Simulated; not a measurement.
# 1T-CaI2 monolayer in a perpendicular field

Aim: how the 1T-CaI2 monolayer screens a field along its normal, and what the field does to its bands. A positive field points along +c.

Main program and level: unnamed code; plane-wave DFT, PBE-D3(BJ), built-in PAW.

### Step 1. The starting structure

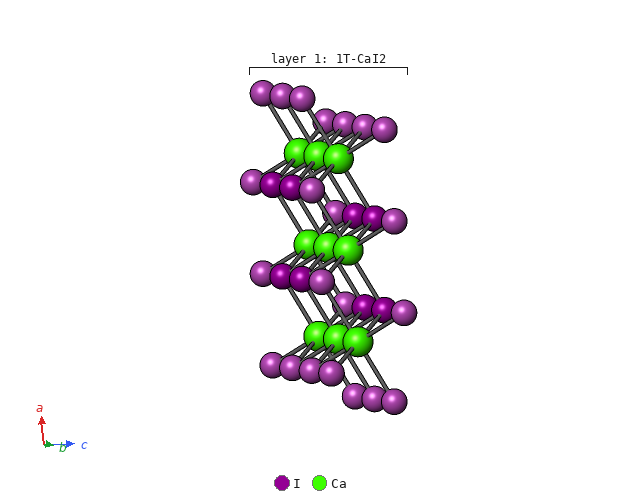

The cell as given, from the side, with the c axis across the page (iodine purple, calcium green). 2×2×1 cells are drawn. Some periodic images of atoms are drawn too.

The cell holds 3 atoms: 2 I and 1 Ca. Its edges and angles: a = 4.550 Å, b = 4.550 Å, c = 37.424 Å, α = 90.0°, β = 90.0°, γ = 120.0°. Vacuum lies along c.

### Step 2. Relaxing the slab

The starting cell is a guess, so the in-plane lattice and the atoms are relaxed first, with the slab cut off from its images along the normal.

The input, input.yaml:

```yaml
crystal:
  lattice:
    - [4.55, 0.0, 0.0]
    - [-2.275, 3.9404155872, 0.0]
    - [0.0, 0.0, 37.4235946791]
  atoms:
    - { symbol: I, position: [0.6666666667, 0.3333333333, 0.4569309856] }
    - { symbol: Ca, position: [0.0, 0.0, 0.5] }
    - { symbol: I, position: [0.3333333333, 0.6666666667, 0.5430690144] }
  periodic: [true, true, false]
kpoints:
  mp_grid: { grid: [12, 12, 1] }
hamiltonian:
  xc: pbe
  dispersion: d3bj
scf:
  occupations: { method: fermi_dirac, width: 0.05 }
  convergence: { dr2_threshold: 1.0e-09 }
relax:
  f_tol: 0.004
  max_steps: 90
  cell: {}
output:
  write_potential: true
  write_density: true
  volumetric_format: npy
```

Started as:

```bash
> dft run input.yaml --threads 2 --pin off --max-ram 3072MiB --backend cpu --events-out ev --progress --plain --runs-dir out
```

Numbers of over 12 decimals in the logs are rounded to 6 here.

The log of the run:

```text
Warning: relax.cell: scf.convergence.dr2_threshold = 1e-9 eV is looser than the 1.71562433102e-10 eV advised for a relaxation that steers and ends on the stress (1e-10 eV for each atom of the cell: 3, times the square of relax.cell.stress_2d_tol = 0.05 N/m over 13.2 Å (the atoms' height at the walk's start and 5 Å past either face), 3.781e-2 GPa, over a crystal's default 0.05). What an SCF threshold leaves in a stress goes as its square root, and in the free energy as the threshold itself, and one threshold admits the most on a small cell: [figures from the program's tests cut] Set scf.convergence.dr2_threshold to 1.71562433102e-10 eV or tighter. [rest of the remark cut]
Engine: dft, x86_64-unknown-linux-gnu
Pseudopotentials: kind: paw
Pseudopotential: I, paw, valence charge 17, recommended cutoff 420 eV (normal), I.paw
Pseudopotential: Ca, paw, valence charge 10, recommended cutoff 420 eV (normal), Ca.paw
Functional definition: PBE
  parameter kappa = 0.804
  parameter beta = 0.066725
  exchange = pbe_x(kappa = kappa, mu = beta*pi^2/3)
  correlation = pbe_c(beta = beta)
Crystal: 3 atoms, lattice volume = 670.964 Å³
Basis set: ecut = 420 eV, 13151 PW (Γ), exchange–correlation on 64×64×512 points (8 copies of the dense FFT grid, shifted against one another)
Bands: 27, of which v1, the nominal top of the filled ones, is band 22 counted from 1 (21 counted from 0)
Symmetry: 12 space group operations
Space group: P-3m1 (ITA 164), of the structure as read, at distance tolerance 8.8e-5 Å
k-points: 19 of 144
Non-local potential: I, projectors of the file, l = 0: 2, l = 1: 2, l = 2: 2, l = 3: 2
Non-local potential: Ca, projectors of the file, l = 0: 3, l = 1: 2, l = 2: 2
PAW form: soft (Blöchl's): semilocal exchange-correlation on the pseudo side does not see the compensation charge
PAW one-centre angular grid: I, 590 points (default); XC on 64 Gauss nodes
PAW one-centre angular grid: Ca, 110 points (default); XC on 64 Gauss nodes
Initial density: superposition of atomic densities (neutral atoms: chi_scale 0, normalization atom), corrected by the library's trained network
Initial wavefunctions: pseudopotential atomic-orbital guess
Functional: x = pbe(κ = 0.804, μ = 0.219515), c = pbe(β = 0.066725)
SCF iter   1: F=—  HF=-16848.170067 eV  |F-HF|=—  |Δ(HF+E_count)|=         —  Δρ=2.98e-4  dr2=1.10e-3  ethr=1.77e-3  ⟨swp⟩=22.5  Hψ=5228  notcnv=0
preconditioner: auto → Resta (q_TF=auto, 1.733 Å⁻¹)  ε∞=1.4  [insulator: Δε(μ)=4.067 eV  Ē_g=8.848 eV  σ=0.050 eV  W_gap=1.00  n_scr=74 (ndim 8)  ℏωp=5.7 eV  f_vac=0.807  D(μ)=0.00/eV (n_scr^D=0)  ε∞_Penn≈1.4  vacuum switching on, ρ_ref=5.7e-3 e/Å³]
SCF iter   2: F=—  HF=-16848.170923 eV  |F-HF|=—  |Δ(HF+E_count)|=   8.56e-4  Δρ=1.29e-4  dr2=1.37e-4  ethr=2.50e-6  ⟨swp⟩=4.2  Hψ=1535  notcnv=0  defer=19
SCF iter   3: F=—  HF=-16848.171296 eV  |F-HF|=—  |Δ(HF+E_count)|=   3.73e-4  Δρ=4.40e-5  dr2=1.81e-5  ethr=3.12e-7  ⟨swp⟩=3.4  Hψ=1008  notcnv=0  defer=19
SCF iter   4: F=—  HF=-16848.171312 eV  |F-HF|=—  |Δ(HF+E_count)|=   1.58e-5  Δρ=1.77e-5  dr2=3.34e-6  ethr=4.12e-8  ⟨swp⟩=4.0  Hψ=1049  notcnv=0  defer=19
SCF iter   5: F=—  HF=-16848.171459 eV  |F-HF|=—  |Δ(HF+E_count)|=   1.47e-4  Δρ=6.45e-6  dr2=2.77e-7  ethr=7.60e-9  ⟨swp⟩=3.5  Hψ=1046  notcnv=0  defer=19
SCF iter   6: F=—  HF=-16848.171459 eV  |F-HF|=—  |Δ(HF+E_count)|=   3.56e-7  Δρ=1.15e-6  dr2=8.72e-9  ethr=6.29e-10  ⟨swp⟩=3.1  Hψ=756  notcnv=0  defer=19
SCF iter   7: F=-16848.171459 eV  HF=-16848.171459 eV  |F-HF|=5.94e-9  |Δ(HF+E_count)|=   5.22e-8  Δρ=2.55e-7  dr2=3.54e-10  ethr=2.27e-12  ⟨swp⟩=11.5  Hψ=3566  notcnv=0
SCF 1 converged in 7 iterations: F = -16848.171459 eV  dr2 = 3.54e-10
  greatest PAW one-centre occupation: 0.999 electrons in one spin orbital (limit 2), on the I atom at site 2 (counted from 0), in its partial waves of l = 2
relax step   1: F+E_penalty+E_count = -16848.17145938 eV  Δ(F+E_penalty+E_count) = +0.000e0 eV  max|allowed force component| = 4.672e-1 eV/Å  Δτ_max = 0.0000 Å  P = +0.441 N/m  Ω = 670.964 Å³  fix = [c, alpha, beta]  reactions: c +0.000 N/m  (7 SCF iters, accepted)
Crystal: 3 atoms, lattice volume = 660.165 Å³
Basis set: ecut = 420 eV, 12899 PW (Γ), exchange–correlation on 64×64×512 points (8 copies of the dense FFT grid, shifted against one another)
Initial density: handed on by an earlier stage of this run
Initial wavefunctions: those handed on with the density
iter 1 solved again at ethr=1.84e-4 eV; its pass at ethr=3.10e-3 eV (dr2=8.10e-2 eV) is discarded
SCF iter   1: F=—  HF=-16848.243547 eV  |F-HF|=—  |Δ(HF+E_count)|=         —  Δρ=2.20e-3  dr2=7.16e-2  ethr=1.84e-4  ⟨swp⟩=2.2  Hψ=3986  notcnv=0
preconditioner: auto → Resta (q_TF=auto, 1.737 Å⁻¹)  ε∞=1.4  [insulator: Δε(μ)=4.008 eV  Ē_g=8.812 eV  σ=0.050 eV  W_gap=1.00  n_scr=62 (ndim 8)  ℏωp=5.8 eV  f_vac=0.796  D(μ)=0.00/eV (n_scr^D=0)  ε∞_Penn≈1.4  vacuum switching on, ρ_ref=5.6e-3 e/Å³]
SCF iter   2: F=—  HF=-16848.230310 eV  |F-HF|=—  |Δ(HF+E_count)|=   1.32e-2  Δρ=1.17e-3  dr2=1.07e-2  ethr=1.63e-4  ⟨swp⟩=4.7  Hψ=1071  notcnv=0  defer=2
SCF iter   3: F=—  HF=-16848.228350 eV  |F-HF|=—  |Δ(HF+E_count)|=   1.96e-3  Δρ=6.26e-4  dr2=1.55e-3  ethr=2.44e-5  ⟨swp⟩=3.6  Hψ=1125  notcnv=0  defer=2
SCF iter   4: F=—  HF=-16848.228536 eV  |F-HF|=—  |Δ(HF+E_count)|=   1.86e-4  Δρ=1.49e-4  dr2=1.06e-4  ethr=3.52e-6  ⟨swp⟩=2.1  Hψ=645  notcnv=0  defer=2
SCF iter   5: F=—  HF=-16848.228562 eV  |F-HF|=—  |Δ(HF+E_count)|=   2.61e-5  Δρ=1.91e-5  dr2=2.63e-6  ethr=2.41e-7  ⟨swp⟩=3.1  Hψ=901  notcnv=0  defer=2
SCF iter   6: F=—  HF=-16848.228698 eV  |F-HF|=—  |Δ(HF+E_count)|=   1.36e-4  Δρ=5.33e-6  dr2=1.18e-7  ethr=5.98e-9  ⟨swp⟩=3.2  Hψ=953  notcnv=0  defer=2
SCF iter   7: F=—  HF=-16848.228698 eV  |F-HF|=—  |Δ(HF+E_count)|=   1.25e-7  Δρ=1.22e-6  dr2=5.89e-9  ethr=2.68e-10  ⟨swp⟩=3.4  Hψ=1072  notcnv=0  defer=2
SCF iter   8: F=-16848.228698 eV  HF=-16848.228698 eV  |F-HF|=7.06e-10  |Δ(HF+E_count)|=   1.14e-8  Δρ=1.69e-7  dr2=1.81e-10  ethr=2.27e-12  ⟨swp⟩=11.6  Hψ=3438  notcnv=0
SCF 2 converged in 8 iterations: F = -16848.228698 eV  dr2 = 1.81e-10
relax step   2: F+E_penalty+E_count = -16848.22869816 eV  Δ(F+E_penalty+E_count) = -5.724e-2 eV  max|allowed force component| = 1.753e-1 eV/Å  Δτ_max = 0.1944 Å  P = -0.705 N/m  Ω = 660.165 Å³  energy of the carried Pulay correction = +1.465e-4 eV  fix = [c, alpha, beta]  reactions: c -0.000 N/m  (8 SCF iters, accepted)
Crystal: 3 atoms, lattice volume = 656.669 Å³
Basis set: ecut = 420 eV, 12863 PW (Γ), exchange–correlation on 64×64×512 points (8 copies of the dense FFT grid, shifted against one another)
iter 1 solved again at ethr=1.22e-5 eV; its pass at ethr=3.10e-3 eV (dr2=5.39e-3 eV) is discarded
SCF iter   1: F=—  HF=-16848.240879 eV  |F-HF|=—  |Δ(HF+E_count)|=         —  Δρ=5.83e-4  dr2=6.17e-3  ethr=1.22e-5  ⟨swp⟩=2.6  Hψ=3393  notcnv=0
preconditioner: auto → Resta (q_TF=auto, 1.739 Å⁻¹)  ε∞=1.4  [insulator: Δε(μ)=3.830 eV  Ē_g=8.680 eV  σ=0.050 eV  W_gap=1.00  n_scr=62 (ndim 8)  ℏωp=5.8 eV  f_vac=0.799  D(μ)=0.00/eV (n_scr^D=0)  ε∞_Penn≈1.4  vacuum switching on, ρ_ref=5.5e-3 e/Å³]
SCF iter   2: F=—  HF=-16848.239646 eV  |F-HF|=—  |Δ(HF+E_count)|=   1.23e-3  Δρ=2.73e-4  dr2=9.29e-4  ethr=1.22e-5  ⟨swp⟩=3.8  Hψ=1187  notcnv=0
SCF iter   3: F=—  HF=-16848.239436 eV  |F-HF|=—  |Δ(HF+E_count)|=   2.10e-4  Δρ=1.44e-4  dr2=7.43e-5  ethr=2.11e-6  ⟨swp⟩=3.4  Hψ=1069  notcnv=0
SCF iter   4: F=—  HF=-16848.239417 eV  |F-HF|=—  |Δ(HF+E_count)|=   1.90e-5  Δρ=2.44e-5  dr2=2.64e-6  ethr=1.69e-7  ⟨swp⟩=2.1  Hψ=666  notcnv=0
SCF iter   5: F=—  HF=-16848.239562 eV  |F-HF|=—  |Δ(HF+E_count)|=   1.45e-4  Δρ=3.58e-6  dr2=7.80e-8  ethr=6.00e-9  ⟨swp⟩=2.6  Hψ=833  notcnv=0
SCF iter   6: F=—  HF=-16848.239562 eV  |F-HF|=—  |Δ(HF+E_count)|=   1.28e-7  Δρ=1.19e-6  dr2=8.12e-9  ethr=1.77e-10  ⟨swp⟩=3.4  Hψ=1117  notcnv=0
SCF iter   7: F=-16848.239562 eV  HF=-16848.239562 eV  |F-HF|=1.70e-9  |Δ(HF+E_count)|=   8.37e-9  Δρ=2.30e-7  dr2=2.41e-10  ethr=2.27e-12  ⟨swp⟩=11.2  Hψ=3388  notcnv=0
SCF 3 converged in 7 iterations: F = -16848.239562 eV  dr2 = 2.41e-10
relax step   3: F+E_penalty+E_count = -16848.23956228 eV  Δ(F+E_penalty+E_count) = -1.086e-2 eV  max|allowed force component| = 2.503e-2 eV/Å  Δτ_max = 0.0380 Å  P = -0.368 N/m  Ω = 656.669 Å³  energy of the carried Pulay correction = +1.944e-4 eV  fix = [c, alpha, beta]  reactions: c -0.000 N/m  (7 SCF iters, accepted)
[...]
relax step   4: F+E_penalty+E_count = -16848.24274735 eV  Δ(F+E_penalty+E_count) = -3.185e-3 eV  max|allowed force component| = 1.683e-2 eV/Å  Δτ_max = 0.0006 Å  P = -0.171 N/m  Ω = 649.825 Å³  energy of the carried Pulay correction = +2.890e-4 eV  fix = [c, alpha, beta]  reactions: c -0.000 N/m  (7 SCF iters, accepted)
[...]
relax step   5: F+E_penalty+E_count = -16848.24472233 eV  Δ(F+E_penalty+E_count) = -1.975e-3 eV  max|allowed force component| = 1.987e-2 eV/Å  Δτ_max = 0.0145 Å  P = +0.006 N/m  Ω = 640.418 Å³  energy of the carried Pulay correction = +4.206e-4 eV  fix = [c, alpha, beta]  reactions: c +0.000 N/m  (7 SCF iters, accepted)
[...]
relax step   6: F+E_penalty+E_count = -16848.24489132 eV  Δ(F+E_penalty+E_count) = -1.690e-4 eV  max|allowed force component| = 1.390e-3 eV/Å  Δτ_max = 0.0071 Å  P = -0.005 N/m  Ω = 639.106 Å³  energy of the carried Pulay correction = +4.391e-4 eV  fix = [c, alpha, beta]  reactions: c -0.000 N/m  (6 SCF iters, accepted)
Basis set: ecut = 420 eV, 12539 PW (Γ), exchange–correlation on 60×60×512 points (8 copies of the dense FFT grid, shifted against one another)
Initial wavefunctions: pseudopotential atomic-orbital guess (no wavefunctions were taken with the density)
iter 1 solved again at ethr=3.74e-7 eV; its pass at ethr=3.10e-3 eV (dr2=1.65e-4 eV) is discarded
SCF iter   1: F=—  HF=-16848.244298 eV  |F-HF|=—  |Δ(HF+E_count)|=         —  Δρ=1.56e-5  dr2=2.26e-7  ethr=3.74e-7  ⟨swp⟩=5.6  Hψ=6656  notcnv=0
preconditioner: auto → Resta (q_TF=auto, 1.747 Å⁻¹)  ε∞=1.4  [insulator: Δε(μ)=3.786 eV  Ē_g=8.789 eV  σ=0.050 eV  W_gap=1.00  n_scr=62 (ndim 8)  ℏωp=5.9 eV  f_vac=0.798  D(μ)=0.00/eV (n_scr^D=0)  ε∞_Penn≈1.4  vacuum switching on, ρ_ref=5.6e-3 e/Å³]
SCF iter   2: F=—  HF=-16848.244434 eV  |F-HF|=—  |Δ(HF+E_count)|=   1.36e-4  Δρ=7.57e-6  dr2=5.42e-8  ethr=5.13e-10  ⟨swp⟩=4.4  Hψ=1395  notcnv=0
SCF iter   3: F=—  HF=-16848.244434 eV  |F-HF|=—  |Δ(HF+E_count)|=   5.80e-8  Δρ=1.12e-6  dr2=2.22e-8  ethr=1.23e-10  ⟨swp⟩=2.4  Hψ=961  notcnv=0
SCF iter   4: F=-16848.244434 eV  HF=-16848.244434 eV  |F-HF|=5.28e-10  |Δ(HF+E_count)|=   4.47e-9  Δρ=5.05e-7  dr2=6.76e-10  ethr=2.27e-12  ⟨swp⟩=15.9  Hψ=4664  notcnv=0
SCF 7 converged in 4 iterations: F = -16848.244434 eV  dr2 = 6.76e-10
relax step   7: F+E_penalty+E_count = -16848.24443379 eV  Δ(F+E_penalty+E_count) = +4.575e-4 eV  max|allowed force component| = 1.370e-3 eV/Å  Δτ_max = 0.0000 Å  P = -0.005 N/m  Ω = 639.106 Å³  fix = [c, alpha, beta]  reactions: c -0.000 N/m  stress off target by 5.44e-3 N/m on what of the cell is left free  SCF on the basis re-selected at this cell (its energy is not comparable with the rows above)  (4 SCF iters)
basis re-selected at this cell: Δ(F+E_penalty+E_count) = +4.575e-4 eV, ΔP = +0.000 N/m vs the last step (what re-selecting the basis moved, of the pressure what is left beyond the Pulay correction that the steps carried, after the strain that the cell walked since its last selection, with what the two solves' SCF thresholds leave and, on support functions, any second-order correction that the steps lacked; it is no measure of the basis error at this ecutwfc). The dense FFT grid was sized anew with the basis: this SCF ran on 30×30×256 points, the steps before it on 32×32×256, so part of this shift can come from that change (see relax.cell in the input reference). [rest of the remark cut]
WARN: The output density's exchange-correlation potential varies sharply where the density is thin. Do not read a vacuum level from v_tot or v_xc, or from such a field of the output density. On a cell that repeats whose density bears no net charge and no dipole along the vacuum's axis use v_es (v_loc + v_h of the components); under efield.dipole_correction with no amplitude use v_es + v_field, which holds any externa [...]
SCF converged after 4 iterations
Free energy (F): -16848.244434 eV
Harris-Foulkes:  -16848.244434 eV  (|F-HF|=5.28e-10)
Internal energy: -16848.244434 eV  (E = F + TS)
E sigma→0 (E₀):  -16848.244434 eV
Fermi energy:    -4.751797 eV
--- Per-component energies (eV) ---
  E_band       = -1415.824477
  E_kinetic    = 655.287367
  E_local      = -81334.060189  (includes V_loc(G=0)·N_el)
  E_nonlocal   = -117.103586
  E_hartree    = 40354.229813
  E_xc         = -393.554696
  E_vxc        = -428.586763  (∫ρ·V_xc dr)
  E_paw        = -10492.081674  (= ΣΔE_a)
  E_vpaw       = -899.820720  (= ΣTr[D̂ρ^β])
  E_aug_tail   = -0.000030  (compensation charges beyond the density's cutoff)
  E_ewald      = 34479.680652
  E_disp       = -0.642090  (pairwise vdW)
  E_smearing   = -0.000000  (= −TS)
  E_closure    = 0.000000  (closes the sum)
  Σ components = -16848.244434   (vs F -16848.244434, Δ=0.00e0)
--- Forces (eV/Å), atoms counted from 1 ---
  atom   1  I     -0.00000000    -0.00000000    -0.00136974
  atom   2  Ca     0.00000000    -0.00000000     0.00000000
  atom   3  I      0.00000000     0.00000000     0.00136974
  max |Σ_I F_I| component: 2.89e-19 eV/Å
--- 2D stress c σ (N/m, compression-positive) ---
       -0.005436       0.000000      -0.000000
        0.000000      -0.005436      -0.000000
       -0.000000      -0.000000      -0.000000
  P = ½ c Tr σ = -0.0054 N/m
--- Band table (eV; the first three rows and the last of 19) ---
  k-point 0: bands = [... 18 lower, -7.2740, -7.0942, -6.6374, -6.6374, -2.0838, -2.0037, -2.0037, -1.7207, ... 1 higher]
  k-point 1: bands = [... 18 lower, -7.2827, -6.9930, -6.8278, -6.6854, -2.1021, -1.9274 (-1.9274°), -1.9083 (-1.9083°), -1.6193, ... 1 higher]
  k-point 2: bands = [... 18 lower, -7.3058, -7.2587, -6.9460, -6.8105, -2.2862, -1.7286, -1.7200, -1.3595, ... 1 higher]
  k-point 18: bands = [... 18 lower, -8.3044, -7.7710, -7.4225, -7.4225, -1.6838, -1.5530, -1.5530, -0.6268, ... 1 higher]
  ° read free of the cell's end (the report's vacuum.weakly_bound_levels)
--- Relaxed structure (6 steps of the walk, 6 accepted, 1 SCFs on fresh bases) ---
  F+E_penalty+E_count = -16848.24443379 eV   max|allowed force component| = 1.370e-3 eV/Å   (the final SCF, on the basis selected at the relaxed cell)
  cell:  # Å, volume = 639.1063 Å³
    - [4.440670, 0.0, 0]
    - [-2.220335, 3.845733, 0]
    - [0, 0, 37.4235946791]
  atoms:
    - { symbol: I, position: [0.666667, 0.333333, 0.452189] }
    - { symbol: Ca, position: [0, 0, 0.500000] }
    - { symbol: I, position: [0.333333, 0.666667, 0.547811] }
```

Run time: 3.4 min. Hardware: 2 threads of Intel Xeon at 2.50GHz (Skylake/Cascade Lake), shared host; peak memory 0.91 GiB; 4.7 min of CPU time.

The steps of the relaxation:

| step | energy less that of the first step (eV) | largest force component (eV/Å) | volume (Å³) |
| --- | --- | --- | --- |
| 1 | 0.0000 | 0.4672 | 670.96 |
| 2 | -0.0572 | 0.1753 | 660.17 |
| 3 | -0.0681 | 0.0250 | 656.67 |
| 4 | -0.0713 | 0.0168 | 649.83 |
| 5 | -0.0733 | 0.0199 | 640.42 |
| 6 | -0.0734 | 0.0014 | 639.11 |
| 7* | -0.0730 | 0.0014 | 639.11 |

Relaxation steps marked * repeat the geometry before them on a plane-wave basis chosen anew for their cell, so energy and pressure can jump there.

The run keeps the 12 symmetry operations that it works with, so distortions that break them were not tested.

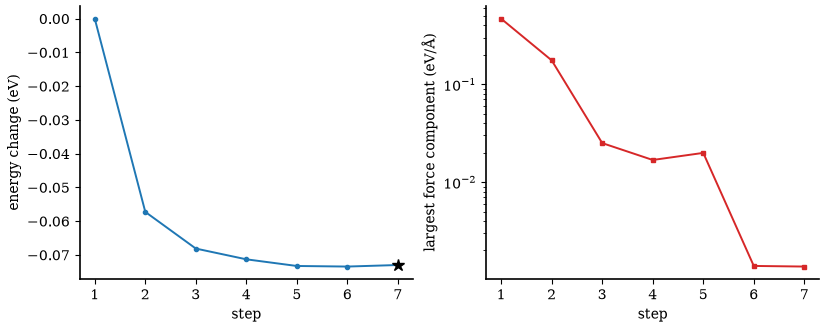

Energy and largest force along the relaxation. Stars mark steps on a basis chosen anew.

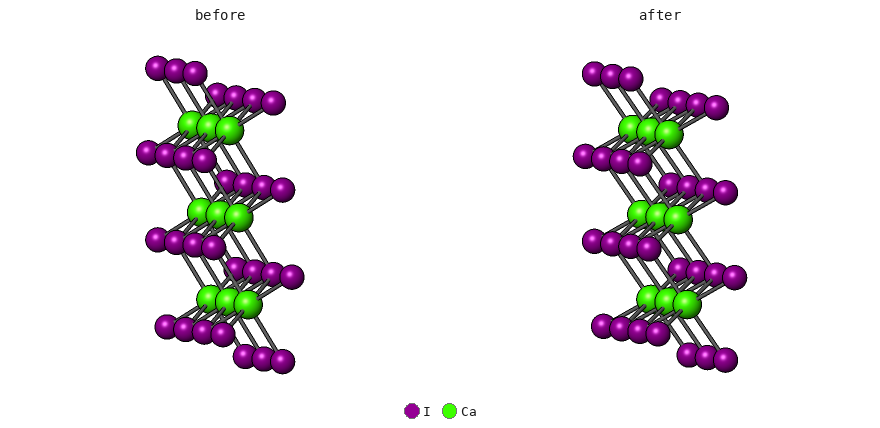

Before and after, at one scale.

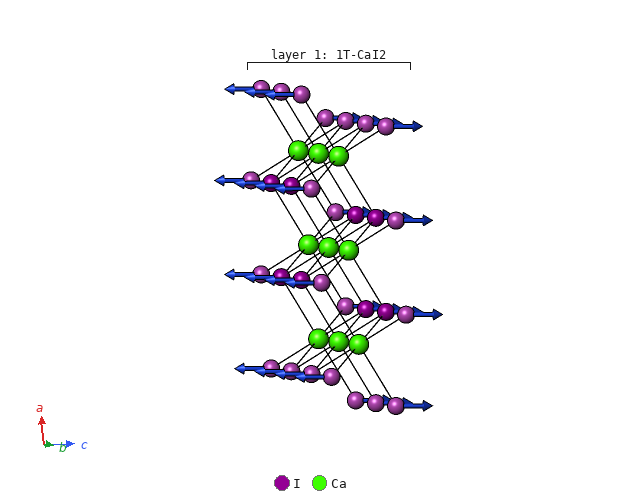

Displacements in the relaxation, exaggerated, measured against the changing cell; the longest in the cell stands for 0.18 Å. 2×2×1 cells are drawn. Some periodic images of atoms are drawn too.

| cell as run | before | after | change |
| --- | --- | --- | --- |
| a (Å) | 4.550 | 4.441 | -2.4 % |
| b (Å) | 4.550 | 4.441 | -2.4 % |

The atoms that moved most (Å, along periodic axes as changes of fractional coordinates times the final cell, across vacuum about the mean position):

| atom | dx | dy | dz | length |
| --- | --- | --- | --- | --- |
| I1 | 0.000 | 0.000 | -0.177 | 0.177 |
| I3 | 0.000 | 0.000 | 0.177 | 0.177 |

The relaxed structure:

```cif
data_structure
_symmetry_space_group_name_H-M 'P 1'
_symmetry_Int_Tables_number 1
_cell_length_a 4.4407
_cell_length_b 4.4407
_cell_length_c 37.4236
_cell_angle_alpha 90.000
_cell_angle_beta 90.000
_cell_angle_gamma 120.000
_cell_volume 639.11
loop_
_atom_site_label
_atom_site_type_symbol
_atom_site_fract_x
_atom_site_fract_y
_atom_site_fract_z
_atom_site_occupancy
I1 I 0.66667 0.33333 0.45219 1
Ca2 Ca 0.00000 0.00000 0.50000 1
I3 I 0.33333 0.66667 0.54781 1
```

This step gave:

| Item | Value |
| --- | --- |
| gap on the k-mesh | 3.786 eV |

The lattice constant a goes from 4.550 to 4.441 Å.

[end of part 1 of 2]

[Logs are printed without paths, hosts, clocks, repeated set-up lines and the standing remarks that a program may print on its own settings, such as how far it seeks lower states.]

[Hosts, paths, dates, database ids (printed as entryN), source tags and the programs' standing remarks are cut or masked in the printed files.]

[Maps of the electrostatic potential energy from the program leave out the sawtooth potential of an applied field or a dipole correction, so their vacuum need not be flat; planar profiles and work functions include it.]
